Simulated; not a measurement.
# States layer by layer in N/Pb(110)

The density of states of N/Pb(110), projected onto the atoms of each layer (LDA, 3 × 5 k-points in the plane). Symbols along the top name the layers, the dashed line is the Fermi level. The brightest or darkest 1 % of values share one colour.

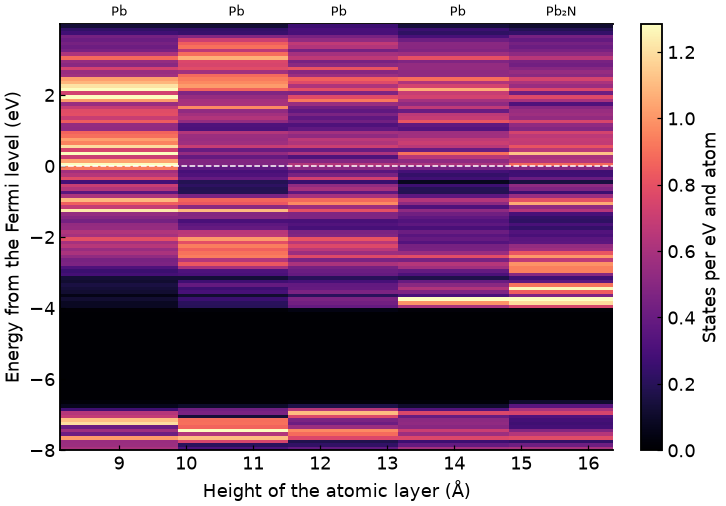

Within 1 eV of the Fermi level the Pb layer at 9.0 Å has the most states, 0.83 per eV and atom, and the Pb layers at 10.8 and 14.1 Å the fewest, 0.44. There is one N atom to 34.7 Å² of surface. N sits on the upper face alone. The lower face is bare. Spin–orbit coupling is left out.

Values given without a source come from calculations.

Measured cost: 4.7 min on 8 threads of Intel Xeon Platinum 8175M at 2.50GHz (Skylake/Cascade Lake), shared host (relaxation of atoms and DOS, LDA, Pb10N, 22 atoms, k-mesh 3×5×1, cutoff 420 eV).
